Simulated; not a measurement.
# Molecular dynamics, with input and output: SiH$_{4}$Cl (part 1 of 4)

SiH$_{4}$Cl, multiplicity 2, computed with UKS B3LYP/cc-pVDZ.

It belongs to a series of runs on one base structure; here: dynamics from the highest image of the converged band. Figures and captions count atoms from 1; the log counts them from 0 in places.

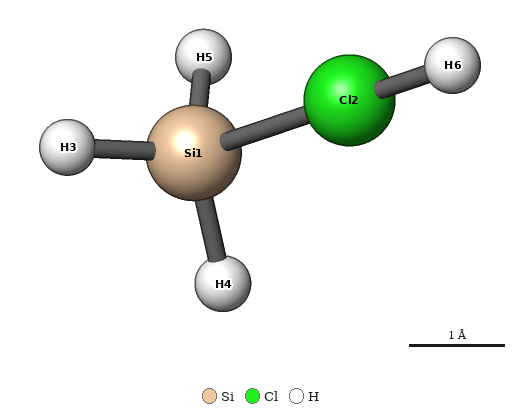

*The structure as given in the input (ball-and-stick view, seen at a tilt; atoms are numbered from 1 in the order of the input).*

Results in brief:

- outcome: finished
- mean temperature over the second half: 1116 K
- trajectory: 200 steps, 100 fs
- ensemble: nve
- temperature in the input: 300.0 K
- time step: 0.5 fs
- potential energy (last step): −20464.6885 eV
- mean-field energy (last step): −20464.6885 eV
- ⟨S²⟩ (last step): 0.750
- largest force (length of the vector) (last step): 1.778 eV/Å
- hardware: 1 thread of Intel Xeon (Sapphire Rapids), 32 GiB of memory available, shared host
- wall time: 5.4 min
- peak memory: 0.15 GiB

Notes:

So short a trajectory is not equilibrated.

Input file:
```yaml
crystal:
  periodic: [false, false, false]
  atoms:
    - { symbol: Si, position_ang: [-0.000391, 0.0, -0.00421] }
    - { symbol: Cl, position_ang: [-0.001766, 0.0, 2.369426] }
    - { symbol: H, position_ang: [1.425293, 0.0, -0.44356] }
    - { symbol: H, position_ang: [-0.712176, 1.234095, -0.447029] }
    - { symbol: H, position_ang: [-0.712176, -1.234095, -0.447029] }
    - { symbol: H, position_ang: [0.002616, 0.0, 3.943802] }
magnetization:
  spin_polarized: true
  initial_magnetization: 1
basis:
  gaussian: { orbitals: cc-pVDZ }
hamiltonian:
  xc: b3lyp
md:
  timestep: 0.5
  n_steps: 200
  ensemble: nve
  temperature: 300.0
  initial_velocities: maxwell_boltzmann
  seed: 6892
```

Launch command:
```bash
dft run input.yaml --threads 1 --pin off --max-ram 2048MiB --backend cpu --events-out ev --progress --plain --runs-dir out
```

The program's output:
```
Engine: dft, x86_64-unknown-linux-gnu
Functional definition: B3LYP
  parameter a0 = 0.2
  parameter ax = 0.72
  parameter ac = 0.81
  exchange = (1 - a0 - ax)*slater_x + ax*b88_x + a0*exact_x
  correlation = (1 - ac)*vwn_rpa_c + ac*lyp_c
631 factors; integrals over basis functions are off by at most 3.8e-4 eV
mean field evaluation 1: about -20463.7724 eV, gradient 7.1e0 eV
mean field evaluation 2: about -20464.0615 eV, gradient 4.8e0 eV
mean field evaluation 4: about -20464.2259 eV, gradient 5.2e-1 eV
mean field evaluation 8: about -20464.2373 eV, gradient 9.0e-3 eV
mean field evaluation 16: about -20464.2373 eV, gradient 3.6e-5 eV
mean field -20464.23731762 eV, -752.0468502643 hartree, gradient 3.6e-5 eV, S^2 0.761053; 0 other end points of the search recorded, 0 dependent functions left out
the calculation of the forces begins
reference -20464.23756838 eV, -752.0468594794 hartree; 18, 17 occupied and 38, 39 virtual orbitals, 631 factors
md step     0: t =     0.00 fs  T =   300.0 K  F+E_penalty+E_count = -20464.23731762 eV  E_kin = 0.155112 eV  conserved = -20464.08220562 eV  (27 SCF iters)
these checks for a lower state are left out or cut short: starts, cluster_reference, orbital_swaps, neighbouring_geometries, increment
631 factors; integrals over basis functions are off by at most 3.8e-4 eV
mean field -20464.23542694 eV, -752.0467807832 hartree, gradient 8.8e-6 eV, S^2 0.760897; 0 other end points of the search recorded, 0 dependent functions left out
the calculation of the forces begins
reference -20464.23567761 eV, -752.0467899949 hartree; 18, 17 occupied and 38, 39 virtual orbitals, 631 factors
md step     1: t =     0.50 fs  T =   296.4 K  F+E_penalty+E_count = -20464.23542694 eV  E_kin = 0.153236 eV  conserved = -20464.08219054 eV  (25 SCF iters)
[... from here on the SCF iterations and repeated set-up lines of each step are left out, up to the last step ...]
md step     2: t =     1.00 fs  T =   286.7 K  F+E_penalty+E_count = -20464.23038574 eV  E_kin = 0.148234 eV  conserved = -20464.08215215 eV  (24 SCF iters)
md step     3: t =     1.50 fs  T =   272.1 K  F+E_penalty+E_count = -20464.22279218 eV  E_kin = 0.140696 eV  conserved = -20464.08209649 eV  (24 SCF iters)
md step     4: t =     2.00 fs  T =   254.3 K  F+E_penalty+E_count = -20464.21351713 eV  E_kin = 0.131484 eV  conserved = -20464.08203278 eV  (25 SCF iters)
md step     5: t =     2.50 fs  T =   235.2 K  F+E_penalty+E_count = -20464.20356036 eV  E_kin = 0.121589 eV  conserved = -20464.08197134 eV  (24 SCF iters)
md step     6: t =     3.00 fs  T =   216.5 K  F+E_penalty+E_count = -20464.19388552 eV  E_kin = 0.111963 eV  conserved = -20464.08192233 eV  (24 SCF iters)
md step     7: t =     3.50 fs  T =   199.9 K  F+E_penalty+E_count = -20464.18526300 eV  E_kin = 0.103370 eV  conserved = -20464.08189304 eV  (24 SCF iters)
md step     8: t =     4.00 fs  T =   186.2 K  F+E_penalty+E_count = -20464.17815578 eV  E_kin = 0.096269 eV  conserved = -20464.08188679 eV  (24 SCF iters)
md step     9: t =     4.50 fs  T =   175.6 K  F+E_penalty+E_count = -20464.17266894 eV  E_kin = 0.090767 eV  conserved = -20464.08190167 eV  (24 SCF iters)
md step    10: t =     5.00 fs  T =   167.6 K  F+E_penalty+E_count = -20464.16857402 eV  E_kin = 0.086642 eV  conserved = -20464.08193238 eV  (24 SCF iters)
md step    11: t =     5.50 fs  T =   161.3 K  F+E_penalty+E_count = -20464.16539440 eV  E_kin = 0.083424 eV  conserved = -20464.08197036 eV  (24 SCF iters)
md step    12: t =     6.00 fs  T =   155.7 K  F+E_penalty+E_count = -20464.16253419 eV  E_kin = 0.080527 eV  conserved = -20464.08200717 eV  (24 SCF iters)
md step    13: t =     6.50 fs  T =   149.7 K  F+E_penalty+E_count = -20464.15941669 eV  E_kin = 0.077382 eV  conserved = -20464.08203469 eV  (24 SCF iters)
md step    14: t =     7.00 fs  T =   142.3 K  F+E_penalty+E_count = -20464.15561155 eV  E_kin = 0.073564 eV  conserved = -20464.08204705 eV  (24 SCF iters)
md step    15: t =     7.50 fs  T =   133.2 K  F+E_penalty+E_count = -20464.15092861 eV  E_kin = 0.068888 eV  conserved = -20464.08204108 eV  (25 SCF iters)
md step    16: t =     8.00 fs  T =   122.7 K  F+E_penalty+E_count = -20464.14546906 eV  E_kin = 0.063453 eV  conserved = -20464.08201653 eV  (25 SCF iters)
md step    17: t =     8.50 fs  T =   111.5 K  F+E_penalty+E_count = -20464.13962955 eV  E_kin = 0.057654 eV  conserved = -20464.08197598 eV  (25 SCF iters)
md step    18: t =     9.00 fs  T =   100.8 K  F+E_penalty+E_count = -20464.13405989 eV  E_kin = 0.052135 eV  conserved = -20464.08192477 eV  (25 SCF iters)
md step    19: t =     9.50 fs  T =    92.3 K  F+E_penalty+E_count = -20464.12957783 eV  E_kin = 0.047707 eV  conserved = -20464.08187045 eV  (25 SCF iters)
md step    20: t =    10.00 fs  T =    87.5 K  F+E_penalty+E_count = -20464.12704934 eV  E_kin = 0.045228 eV  conserved = -20464.08182138 eV  (25 SCF iters)
md step    21: t =    10.50 fs  T =    87.9 K  F+E_penalty+E_count = -20464.12725133 eV  E_kin = 0.045465 eV  conserved = -20464.08178600 eV  (24 SCF iters)
md step    22: t =    11.00 fs  T =    94.7 K  F+E_penalty+E_count = -20464.13073733 eV  E_kin = 0.048966 eV  conserved = -20464.08177148 eV  (26 SCF iters)
md step    23: t =    11.50 fs  T =   108.2 K  F+E_penalty+E_count = -20464.13773138 eV  E_kin = 0.055950 eV  conserved = -20464.08178094 eV  (25 SCF iters)
md step    24: t =    12.00 fs  T =   128.2 K  F+E_penalty+E_count = -20464.14807800 eV  E_kin = 0.066265 eV  conserved = -20464.08181332 eV  (25 SCF iters)
md step    25: t =    12.50 fs  T =   153.6 K  F+E_penalty+E_count = -20464.16125991 eV  E_kin = 0.079397 eV  conserved = -20464.08186303 eV  (25 SCF iters)
md step    26: t =    13.00 fs  T =   182.9 K  F+E_penalty+E_count = -20464.17648557 eV  E_kin = 0.094564 eV  conserved = -20464.08192147 eV  (25 SCF iters)
md step    27: t =    13.50 fs  T =   214.4 K  F+E_penalty+E_count = -20464.19282846 eV  E_kin = 0.110851 eV  conserved = -20464.08197789 eV  (25 SCF iters)
md step    28: t =    14.00 fs  T =   246.3 K  F+E_penalty+E_count = -20464.20939378 eV  E_kin = 0.127371 eV  conserved = -20464.08202261 eV  (25 SCF iters)
md step    29: t =    14.50 fs  T =   277.4 K  F+E_penalty+E_count = -20464.22547595 eV  E_kin = 0.143428 eV  conserved = -20464.08204784 eV  (25 SCF iters)
md step    30: t =    15.00 fs  T =   306.8 K  F+E_penalty+E_count = -20464.24068046 eV  E_kin = 0.158631 eV  conserved = -20464.08204964 eV  (25 SCF iters)
md step    31: t =    15.50 fs  T =   334.5 K  F+E_penalty+E_count = -20464.25498585 eV  E_kin = 0.172957 eV  conserved = -20464.08202860 eV  (25 SCF iters)
md step    32: t =    16.00 fs  T =   361.2 K  F+E_penalty+E_count = -20464.26873463 eV  E_kin = 0.186745 eV  conserved = -20464.08199003 eV  (26 SCF iters)
md step    33: t =    16.50 fs  T =   388.0 K  F+E_penalty+E_count = -20464.28255290 eV  E_kin = 0.200611 eV  conserved = -20464.08194234 eV  (25 SCF iters)
md step    34: t =    17.00 fs  T =   416.4 K  F+E_penalty+E_count = -20464.29721445 eV  E_kin = 0.215318 eV  conserved = -20464.08189622 eV  (25 SCF iters)
md step    35: t =    17.50 fs  T =   448.0 K  F+E_penalty+E_count = -20464.31347206 eV  E_kin = 0.231609 eV  conserved = -20464.08186259 eV  (25 SCF iters)
md step    36: t =    18.00 fs  T =   483.6 K  F+E_penalty+E_count = -20464.33188975 eV  E_kin = 0.250040 eV  conserved = -20464.08184966 eV  (24 SCF iters)
md step    37: t =    18.50 fs  T =   523.8 K  F+E_penalty+E_count = -20464.35271239 eV  E_kin = 0.270851 eV  conserved = -20464.08186144 eV  (24 SCF iters)
md step    38: t =    19.00 fs  T =   568.4 K  F+E_penalty+E_count = -20464.37579971 eV  E_kin = 0.293902 eV  conserved = -20464.08189737 eV  (24 SCF iters)
md step    39: t =    19.50 fs  T =   616.4 K  F+E_penalty+E_count = -20464.40063668 eV  E_kin = 0.318685 eV  conserved = -20464.08195173 eV  (25 SCF iters)
md step    40: t =    20.00 fs  T =   666.1 K  F+E_penalty+E_count = -20464.42641843 eV  E_kin = 0.344403 eV  conserved = -20464.08201582 eV  (24 SCF iters)
md step    41: t =    20.50 fs  T =   715.8 K  F+E_penalty+E_count = -20464.45218419 eV  E_kin = 0.370105 eV  conserved = -20464.08207966 eV  (26 SCF iters)
md step    42: t =    21.00 fs  T =   763.6 K  F+E_penalty+E_count = -20464.47697090 eV  E_kin = 0.394836 eV  conserved = -20464.08213445 eV  (25 SCF iters)
md step    43: t =    21.50 fs  T =   808.0 K  F+E_penalty+E_count = -20464.49995443 eV  E_kin = 0.417781 eV  conserved = -20464.08217319 eV  (27 SCF iters)
md step    44: t =    22.00 fs  T =   847.8 K  F+E_penalty+E_count = -20464.52056002 eV  E_kin = 0.438368 eV  conserved = -20464.08219172 eV  (24 SCF iters)
md step    45: t =    22.50 fs  T =   882.6 K  F+E_penalty+E_count = -20464.53852804 eV  E_kin = 0.456339 eV  conserved = -20464.08218903 eV  (25 SCF iters)
md step    46: t =    23.00 fs  T =   912.4 K  F+E_penalty+E_count = -20464.55393185 eV  E_kin = 0.471765 eV  conserved = -20464.08216662 eV  (23 SCF iters)
md step    47: t =    23.50 fs  T =   938.1 K  F+E_penalty+E_count = -20464.56715284 eV  E_kin = 0.485024 eV  conserved = -20464.08212838 eV  (24 SCF iters)
md step    48: t =    24.00 fs  T =   960.7 K  F+E_penalty+E_count = -20464.57881705 eV  E_kin = 0.496737 eV  conserved = -20464.08208039 eV  (24 SCF iters)
md step    49: t =    24.50 fs  T =   981.9 K  F+E_penalty+E_count = -20464.58969827 eV  E_kin = 0.507668 eV  conserved = -20464.08203040 eV  (24 SCF iters)
md step    50: t =    25.00 fs  T =  1003.0 K  F+E_penalty+E_count = -20464.60059581 eV  E_kin = 0.518609 eV  conserved = -20464.08198684 eV  (24 SCF iters)
md step    51: t =    25.50 fs  T =  1025.5 K  F+E_penalty+E_count = -20464.61220393 eV  E_kin = 0.530247 eV  conserved = -20464.08195660 eV  (24 SCF iters)
md step    52: t =    26.00 fs  T =  1050.3 K  F+E_penalty+E_count = -20464.62499755 eV  E_kin = 0.543052 eV  conserved = -20464.08194511 eV  (24 SCF iters)
md step    53: t =    26.50 fs  T =  1077.7 K  F+E_penalty+E_count = -20464.63914832 eV  E_kin = 0.557193 eV  conserved = -20464.08195504 eV  (23 SCF iters)
md step    54: t =    27.00 fs  T =  1107.3 K  F+E_penalty+E_count = -20464.65448658 eV  E_kin = 0.572502 eV  conserved = -20464.08198497 eV  (24 SCF iters)
md step    55: t =    27.50 fs  T =  1138.2 K  F+E_penalty+E_count = -20464.67052196 eV  E_kin = 0.588492 eV  conserved = -20464.08203033 eV  (24 SCF iters)
md step    56: t =    28.00 fs  T =  1169.0 K  F+E_penalty+E_count = -20464.68651981 eV  E_kin = 0.604437 eV  conserved = -20464.08208324 eV  (24 SCF iters)
md step    57: t =    28.50 fs  T =  1198.1 K  F+E_penalty+E_count = -20464.70162564 eV  E_kin = 0.619491 eV  conserved = -20464.08213439 eV  (23 SCF iters)
md step    58: t =    29.00 fs  T =  1224.0 K  F+E_penalty+E_count = -20464.71501387 eV  E_kin = 0.632839 eV  conserved = -20464.08217467 eV  (24 SCF iters)
md step    59: t =    29.50 fs  T =  1245.2 K  F+E_penalty+E_count = -20464.72603091 eV  E_kin = 0.643834 eV  conserved = -20464.08219725 eV  (24 SCF iters)
md step    60: t =    30.00 fs  T =  1261.2 K  F+E_penalty+E_count = -20464.73430423 eV  E_kin = 0.652106 eV  conserved = -20464.08219861 eV  (24 SCF iters)
md step    61: t =    30.50 fs  T =  1271.9 K  F+E_penalty+E_count = -20464.73979953 eV  E_kin = 0.657621 eV  conserved = -20464.08217898 eV  (23 SCF iters)
md step    62: t =    31.00 fs  T =  1277.8 K  F+E_penalty+E_count = -20464.74281841 eV  E_kin = 0.660676 eV  conserved = -20464.08214195 eV  (23 SCF iters)
md step    63: t =    31.50 fs  T =  1280.1 K  F+E_penalty+E_count = -20464.74393912 eV  E_kin = 0.661844 eV  conserved = -20464.08209477 eV  (22 SCF iters)
md step    64: t =    32.00 fs  T =  1280.1 K  F+E_penalty+E_count = -20464.74390139 eV  E_kin = 0.661854 eV  conserved = -20464.08204695 eV  (23 SCF iters)
md step    65: t =    32.50 fs  T =  1279.3 K  F+E_penalty+E_count = -20464.74345356 eV  E_kin = 0.661445 eV  conserved = -20464.08200895 eV  (22 SCF iters)
md step    66: t =    33.00 fs  T =  1278.8 K  F+E_penalty+E_count = -20464.74319141 eV  E_kin = 0.661202 eV  conserved = -20464.08198914 eV  (24 SCF iters)
md step    67: t =    33.50 fs  T =  1279.3 K  F+E_penalty+E_count = -20464.74342804 eV  E_kin = 0.661436 eV  conserved = -20464.08199186 eV  (23 SCF iters)
md step    68: t =    34.00 fs  T =  1280.6 K  F+E_penalty+E_count = -20464.74412565 eV  E_kin = 0.662109 eV  conserved = -20464.08201649 eV  (23 SCF iters)
md step    69: t =    34.50 fs  T =  1282.0 K  F+E_penalty+E_count = -20464.74490227 eV  E_kin = 0.662844 eV  conserved = -20464.08205823 eV  (23 SCF iters)
md step    70: t =    35.00 fs  T =  1282.3 K  F+E_penalty+E_count = -20464.74510489 eV  E_kin = 0.662996 eV  conserved = -20464.08210928 eV  (22 SCF iters)
md step    71: t =    35.50 fs  T =  1279.9 K  F+E_penalty+E_count = -20464.74393068 eV  E_kin = 0.661770 eV  conserved = -20464.08216049 eV  (23 SCF iters)
md step    72: t =    36.00 fs  T =  1273.3 K  F+E_penalty+E_count = -20464.74057071 eV  E_kin = 0.658367 eV  conserved = -20464.08220348 eV  (23 SCF iters)
md step    73: t =    36.50 fs  T =  1261.3 K  F+E_penalty+E_count = -20464.73434763 eV  E_kin = 0.652117 eV  conserved = -20464.08223084 eV  (23 SCF iters)
md step    74: t =    37.00 fs  T =  1242.8 K  F+E_penalty+E_count = -20464.72483080 eV  E_kin = 0.642593 eV  conserved = -20464.08223789 eV  (24 SCF iters)
md step    75: t =    37.50 fs  T =  1217.9 K  F+E_penalty+E_count = -20464.71191165 eV  E_kin = 0.629686 eV  conserved = -20464.08222519 eV  (23 SCF iters)
md step    76: t =    38.00 fs  T =  1186.8 K  F+E_penalty+E_count = -20464.69582080 eV  E_kin = 0.613631 eV  conserved = -20464.08219017 eV  (22 SCF iters)
md step    77: t =    38.50 fs  T =  1150.7 K  F+E_penalty+E_count = -20464.67712074 eV  E_kin = 0.594982 eV  conserved = -20464.08213832 eV  (22 SCF iters)
md step    78: t =    39.00 fs  T =  1111.3 K  F+E_penalty+E_count = -20464.65664026 eV  E_kin = 0.574565 eV  conserved = -20464.08207545 eV  (22 SCF iters)
md step    79: t =    39.50 fs  T =  1070.3 K  F+E_penalty+E_count = -20464.63538370 eV  E_kin = 0.553375 eV  conserved = -20464.08200878 eV  (22 SCF iters)
md step    80: t =    40.00 fs  T =  1029.8 K  F+E_penalty+E_count = -20464.61441525 eV  E_kin = 0.532469 eV  conserved = -20464.08194636 eV  (22 SCF iters)
md step    81: t =    40.50 fs  T =   991.9 K  F+E_penalty+E_count = -20464.59472955 eV  E_kin = 0.512835 eV  conserved = -20464.08189408 eV  (22 SCF iters)
md step    82: t =    41.00 fs  T =   957.9 K  F+E_penalty+E_count = -20464.57713507 eV  E_kin = 0.495273 eV  conserved = -20464.08186163 eV  (22 SCF iters)
md step    83: t =    41.50 fs  T =   928.9 K  F+E_penalty+E_count = -20464.56214446 eV  E_kin = 0.480294 eV  conserved = -20464.08185000 eV  (22 SCF iters)
md step    84: t =    42.00 fs  T =   905.3 K  F+E_penalty+E_count = -20464.54993289 eV  E_kin = 0.468073 eV  conserved = -20464.08186027 eV  (23 SCF iters)
md step    85: t =    42.50 fs  T =   886.7 K  F+E_penalty+E_count = -20464.54034092 eV  E_kin = 0.458454 eV  conserved = -20464.08188721 eV  (22 SCF iters)
md step    86: t =    43.00 fs  T =   872.3 K  F+E_penalty+E_count = -20464.53294915 eV  E_kin = 0.451025 eV  conserved = -20464.08192456 eV  (22 SCF iters)
md step    87: t =    43.50 fs  T =   861.1 K  F+E_penalty+E_count = -20464.52719107 eV  E_kin = 0.445231 eV  conserved = -20464.08196038 eV  (22 SCF iters)
md step    88: t =    44.00 fs  T =   852.0 K  F+E_penalty+E_count = -20464.52250679 eV  E_kin = 0.440520 eV  conserved = -20464.08198716 eV  (25 SCF iters)
md step    89: t =    44.50 fs  T =   844.2 K  F+E_penalty+E_count = -20464.51847918 eV  E_kin = 0.436481 eV  conserved = -20464.08199778 eV  (23 SCF iters)
md step    90: t =    45.00 fs  T =   837.4 K  F+E_penalty+E_count = -20464.51494601 eV  E_kin = 0.432957 eV  conserved = -20464.08198854 eV  (22 SCF iters)
md step    91: t =    45.50 fs  T =   831.8 K  F+E_penalty+E_count = -20464.51205661 eV  E_kin = 0.430098 eV  conserved = -20464.08195828 eV  (23 SCF iters)
md step    92: t =    46.00 fs  T =   828.5 K  F+E_penalty+E_count = -20464.51027108 eV  E_kin = 0.428356 eV  conserved = -20464.08191472 eV  (23 SCF iters)
md step    93: t =    46.50 fs  T =   828.6 K  F+E_penalty+E_count = -20464.51027741 eV  E_kin = 0.428413 eV  conserved = -20464.08186470 eV  (22 SCF iters)
md step    94: t =    47.00 fs  T =   833.7 K  F+E_penalty+E_count = -20464.51286679 eV  E_kin = 0.431048 eV  conserved = -20464.08181838 eV  (22 SCF iters)
md step    95: t =    47.50 fs  T =   845.2 K  F+E_penalty+E_count = -20464.51876837 eV  E_kin = 0.436982 eV  conserved = -20464.08178638 eV  (22 SCF iters)
md step    96: t =    48.00 fs  T =   864.0 K  F+E_penalty+E_count = -20464.52848396 eV  E_kin = 0.446707 eV  conserved = -20464.08177693 eV  (23 SCF iters)
md step    97: t =    48.50 fs  T =   890.4 K  F+E_penalty+E_count = -20464.54215938 eV  E_kin = 0.460365 eV  conserved = -20464.08179416 eV  (22 SCF iters)
md step    98: t =    49.00 fs  T =   923.9 K  F+E_penalty+E_count = -20464.55951948 eV  E_kin = 0.477682 eV  conserved = -20464.08183722 eV  (23 SCF iters)
md step    99: t =    49.50 fs  T =   963.1 K  F+E_penalty+E_count = -20464.57988150 eV  E_kin = 0.497981 eV  conserved = -20464.08190022 eV  (22 SCF iters)
md step   100: t =    50.00 fs  T =  1006.2 K  F+E_penalty+E_count = -20464.60224443 eV  E_kin = 0.520270 eV  conserved = -20464.08197419 eV  (22 SCF iters)
md step   101: t =    50.50 fs  T =  1050.9 K  F+E_penalty+E_count = -20464.62542999 eV  E_kin = 0.543381 eV  conserved = -20464.08204867 eV  (22 SCF iters)
md step   102: t =    51.00 fs  T =  1094.9 K  F+E_penalty+E_count = -20464.64824549 eV  E_kin = 0.566131 eV  conserved = -20464.08211445 eV  (22 SCF iters)
md step   103: t =    51.50 fs  T =  1136.2 K  F+E_penalty+E_count = -20464.66963414 eV  E_kin = 0.587470 eV  conserved = -20464.08216402 eV  (22 SCF iters)
md step   104: t =    52.00 fs  T =  1173.2 K  F+E_penalty+E_count = -20464.68879288 eV  E_kin = 0.606600 eV  conserved = -20464.08219324 eV  (21 SCF iters)
```
